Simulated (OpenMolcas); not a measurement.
# Run report: C₂H₆MnO₂, single-point calculation (part 1 of 3)

System: C₂H₆MnO₂ (Mn(OMe)2), multiplicity 6, SMILES C[O][Mn][O]C.
Method: CASPT2/ANO-RCC-VDZ, DKH2 (OpenMolcas 26.06).

The geometry comes from this level: GFN2-xTB.

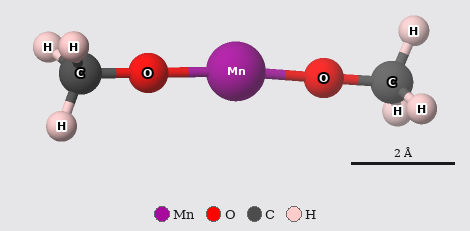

Figure 1. The structure as given in the input (ball-and-stick view, seen at a tilt). Sticks mark near contacts.

Input file:
```
&GATEWAY
 COORD
 11
 angstrom
 Mn       0.089380      -0.062960      -0.039430
 O        0.083400      -0.896170       1.525770
 C        0.091560      -1.550920       2.732950
 H       -0.762380      -2.238400       2.806380
 H        0.028960      -0.833390       3.562610
 H        1.015000      -2.134400       2.851440
 O       -0.032340       0.859740      -1.548540
 C       -0.111500       1.564890      -2.724230
 H       -1.061470       2.113810      -2.782560
 H       -0.051140       0.887560      -3.587170
 H        0.710520       2.290250      -2.797230
 BASIS=ANO-RCC-VDZ
 GROUP=NoSym
 RICD

&SEWARD

&RASSCF
 FILEORB=$CurrDir/step2.RasOrb
 SPIN=6
 NACTEL=9 0 0
 INACTIVE=25
 RAS2=8
 ORBLISTING=Nothing
 ORBAPPEAR=Compact

&CASPT2
 IPEA=0
 IMAGINARY=0.2
```

Launch command:
```bash
export MOLCAS_MEM=1860
pymolcas step11.inp > step11.log
```

Log:
```
--- Start Module: gateway ---

                                              &GATEWAY

                       available to each process: 1.9 GB of memory, 1 thread

++    Symmetry information:
      ---------------------

                    Character Table for C1

                             E
                    a        1  x, y, xy, Rz, z, xz, Ry, yz, Rx, I
--

++    Basis set information:
      ----------------------

      Basis set label: MN.ANO-RCC...5S4P2D.

      Electronic valence basis set:
      ------------------
      Associated Effective Charge  25.000000 au
      Associated Actual Charge     25.000000 au
      Nuclear Model: Point charge

      Shell  nPrim  nBasis  Cartesian Spherical Contaminant
         s      21       5        X
         p      15       4        X
         d      10       2                 X

      Basis set label: O.ANO-RCC...3S2P.

      Electronic valence basis set:
      ------------------
      Associated Effective Charge   8.000000 au
      Associated Actual Charge      8.000000 au
      Nuclear Model: Point charge

      Shell  nPrim  nBasis  Cartesian Spherical Contaminant
         s      14       3        X
         p       9       2        X

      Basis set label: C.ANO-RCC...3S2P.

      Electronic valence basis set:
      ------------------
      Associated Effective Charge   6.000000 au
      Associated Actual Charge      6.000000 au
      Nuclear Model: Point charge

      Shell  nPrim  nBasis  Cartesian Spherical Contaminant
         s      14       3        X
         p       9       2        X

      Basis set label: H.ANO-RCC...2S.

      Electronic valence basis set:
      ------------------
      Associated Effective Charge   1.000000 au
      Associated Actual Charge      1.000000 au
      Nuclear Model: Point charge

      Shell  nPrim  nBasis  Cartesian Spherical Contaminant
         s       8       2        X

      Basis set label: O.ANO-RCC...3S2P.

      Electronic valence basis set:
      ------------------
      Associated Effective Charge   8.000000 au
      Associated Actual Charge      8.000000 au
      Nuclear Model: Point charge

      Shell  nPrim  nBasis  Cartesian Spherical Contaminant
         s      14       3        X
         p       9       2        X

      Basis set label: C.ANO-RCC...3S2P.

      Electronic valence basis set:
      ------------------
      Associated Effective Charge   6.000000 au
      Associated Actual Charge      6.000000 au
      Nuclear Model: Point charge

      Shell  nPrim  nBasis  Cartesian Spherical Contaminant
         s      14       3        X
         p       9       2        X

      Basis set label: H.ANO-RCC...2S.

      Electronic valence basis set:
      ------------------
      Associated Effective Charge   1.000000 au
      Associated Actual Charge      1.000000 au
      Nuclear Model: Point charge

      Shell  nPrim  nBasis  Cartesian Spherical Contaminant
         s       8       2        X
--

++    Molecular structure info:
      -------------------------

                    ************************************************
                    **** Cartesian Coordinates / bohr, angstrom ****
                    ************************************************

     Center  Label                x              y              z                     x              y              z
        1      MN1              0.168904      -0.118977      -0.074512              0.089380      -0.062960      -0.039430
        2      O2               0.157603      -1.693516       2.883287              0.083400      -0.896170       1.525770
        3      C3               0.173023      -2.930814       5.164527              0.091560      -1.550920       2.732950
        4      H4              -1.440689      -4.229963       5.303290             -0.762380      -2.238400       2.806380
        5      H5               0.054726      -1.574879       6.732357              0.028960      -0.833390       3.562610
        6      H6               1.918072      -4.033431       5.388441              1.015000      -2.134400       2.851440
        7      O7              -0.061114       1.624673      -2.926316             -0.032340       0.859740      -1.548540
        8      C8              -0.210704       2.957214      -5.148049             -0.111500       1.564890      -2.724230
        9      H9              -2.005888       3.994522      -5.258276             -1.061470       2.113810      -2.782560
       10      H10             -0.096641       1.677245      -6.778769             -0.051140       0.887560      -3.587170
       11      H11              1.342688       4.327945      -5.285999              0.710520       2.290250      -2.797230

                    ***************************************
                    *    InterNuclear Distances / bohr    *
                    ***************************************

               1 MN1           2 O2            3 C3            4 H4            5 H5            6 H6
    1 MN1      0.000000
    2 O2       3.350802        0.000000
    3 C3       5.945921        2.595226        0.000000
    4 H4       6.957855        3.852858        2.076322        0.000000
    5 H5       6.961764        3.852272        2.076209        3.365706        0.000000
    6 H6       6.944523        3.853602        2.076318        3.365584        3.364914        0.000000
    7 O7       3.350524        6.694006        9.288112       10.193449       10.175487       10.250196
    8 C8       5.945404        9.288019       11.881302       12.743580       12.718269       12.822574
    9 H9       6.965774       10.164621       12.702077       13.398070       13.380570       13.899571
   10 H10      6.945789       10.236308       12.804267       13.515832       13.897833       13.590875
   11 H11      6.950718       10.217615       12.777761       13.896691       13.451508       13.571564

               7 O7            8 C8            9 H9           10 H10          11 H11
    7 O7       0.000000
    8 C8       2.595021        0.000000
    9 H9       3.851800        2.076257        0.000000
   10 H10      3.852975        2.076193        3.365545        0.000000
   11 H11      3.853108        2.076286        3.365249        3.365448        0.000000

                    *******************************************
                    *    InterNuclear Distances / angstrom    *
                    *******************************************

               1 MN1           2 O2            3 C3            4 H4            5 H5            6 H6
    1 MN1      0.000000
    2 O2       1.773168        0.000000
    3 C3       3.146446        1.373335        0.000000
    4 H4       3.681938        2.038845        1.098742        0.000000
    5 H5       3.684007        2.038534        1.098683        1.781055        0.000000
    6 H6       3.674883        2.039238        1.098740        1.780990        1.780636        0.000000
    7 O7       1.773021        3.542315        4.915057        5.394141        5.384636        5.424170
    8 C8       3.146172        4.915008        6.287314        6.743612        6.730218        6.785414
    9 H9       3.686129        5.378886        6.721650        7.089953        7.080693        7.355336
   10 H10      3.675553        5.416821        6.775726        7.152270        7.354416        7.191981
   11 H11      3.678162        5.406929        6.761700        7.353812        7.118231        7.181762

               7 O7            8 C8            9 H9           10 H10          11 H11
    7 O7       0.000000
    8 C8       1.373226        0.000000
    9 H9       2.038285        1.098708        0.000000
   10 H10      2.038906        1.098674        1.780970        0.000000
   11 H11      2.038977        1.098723        1.780813        1.780918        0.000000

                    **************************************
                    *    Valence Bond Angles / degree    *
                    **************************************
                          Atom centers                 Phi
                      2 O2       3 C3       4 H4       110.64
                      2 O2       3 C3       5 H5       110.61
                      2 O2       3 C3       6 H6       110.67
                      4 H4       3 C3       5 H5       108.29
                      4 H4       3 C3       6 H6       108.28
                      5 H5       3 C3       6 H6       108.26
                      7 O7       8 C8       9 H9       110.60
                      7 O7       8 C8      10 H10      110.65
                      7 O7       8 C8      11 H11      110.66
                      9 H9       8 C8      10 H10      108.29
                      9 H9       8 C8      11 H11      108.27
                     10 H10      8 C8      11 H11      108.28
--

            Nuclear Potential Energy            291.08959666 au

--- Stop Module: gateway /rc=_RC_ALL_IS_WELL_ ---
--- Module gateway spent 2 seconds ---

--- Start Module: seward ---

                                              &SEWARD

                       available to each process: 1.9 GB of memory, 1 thread

               SEWARD will generate:
                  Multipole Moment integrals up to order  2
                  Kinetic Energy integrals
                  Nuclear Attraction integrals (point charge)
                  One-Electron Hamiltonian integrals
                  Velocity integrals
                  Relativistic Douglas-Kroll-Hess integrals:
                    - Parametrization         : EXP
                    - DKH order of Hamiltonian: 2
                    - DKH order of Properties : 0
                         - multipole moment operators
                         - electric potential operators
                         - contact operators
                  Orbital angular momentum around (  0.0867  -0.0612  -0.0383 )
                  Velocity quadrupole around (  0.0867  -0.0612  -0.0383 )
                  Atomic mean-field integrals
                  RI decomposed two-electron repulsion integrals stored Cholesky style
                   - acCD auxiliary basis
                   - CD Threshold:   1.00E-04

                   Integrals are discarded if absolute value <: 1.00E-14
                   Integral cutoff threshold is set to       <: 1.00E-16

            Nuclear Potential Energy            291.08959666 au

      Basis set specifications :
      Symmetry species         a
      Basis functions           75

--- Stop Module: seward /rc=_RC_ALL_IS_WELL_ ---
--- Module seward spent 1 second ---

--- Start Module: rasscf ---

                                              &RASSCF

                       available to each process: 1.9 GB of memory, 1 thread

      Header of the ONEINT file:
      --------------------------

      OrdInt status: non-squared

      Cartesian coordinates in angstrom:
      -----------------------------------------------------
      No.  Label        X            Y            Z
      -----------------------------------------------------
       1   MN1        0.08938000  -0.06296000  -0.03943000
       2   O2         0.08340000  -0.89617000   1.52577000
       3   C3         0.09156000  -1.55092000   2.73295000
       4   H4        -0.76238000  -2.23840000   2.80638000
       5   H5         0.02896000  -0.83339000   3.56261000
       6   H6         1.01500000  -2.13440000   2.85144000
       7   O7        -0.03234000   0.85974000  -1.54854000
       8   C8        -0.11150000   1.56489000  -2.72423000
       9   H9        -1.06147000   2.11381000  -2.78256000
      10   H10       -0.05114000   0.88756000  -3.58717000
      11   H11        0.71052000   2.29025000  -2.79723000
      -----------------------------------------------------
      Nuclear repulsion energy =  291.08959666

++    Wave function specifications:
      -----------------------------

      Number of closed shell electrons          50
      Number of electrons in active shells       9
      Max number of holes in RAS1 space          0
      Max nr of electrons in RAS3 space          0
      Number of inactive orbitals               25
      Number of active orbitals                  8
      Number of secondary orbitals              42
      Spin quantum number                      2.5
      State symmetry                             1
--

++    Orbital specifications:
      -----------------------

      Symmetry species                           1
                                                 a
      Frozen orbitals                            0
      Inactive orbitals                         25
      Active orbitals                            8
      RAS1 orbitals                              0
      RAS2 orbitals                              8
      RAS3 orbitals                              0
      Secondary orbitals                        42
      Deleted orbitals                           0
      Number of basis functions                 75
--

++    CI expansion specifications:
      ----------------------------

      Number of CSFs                           216
      Number of determinants                   224
      Number of root(s) required                 1
      Root chosen for geometry opt.              1
      CI root used                               1

      highest root included in the CI            1
      max. size of the explicit Hamiltonian    200
--

++    Optimization specifications:
      ----------------------------

      RASSCF algorithm: LK RI/DF
      Maximum number of macro iterations       200
      Maximum number of SX iterations          100
      Threshold for RASSCF energy            1.000E-08
      Threshold for max MO rotation          1.000E-01
      Threshold for max BLB element          1.000E-04
      Level shift parameter                  5.000E-01
      Make Quasi-Newton update
--

      The MO-coefficients are taken from the file:
      step2.RasOrb
      Title: RASSCF average (pseudo-natural) orbitals

      Total molecular charge    0.00

      ************************************************************************************************************************
      *                                            Wave function control section                                             *
      ************************************************************************************************************************

                                         RASSCF iterations: Energy and convergence statistics
                                         ----------------------------------------------------
```

Timing: the OpenMolcas run behind this (11 atoms in its input) took 17 s of wall time on one thread of Arm Neoverse V1. The host was shared, so the time is rough.
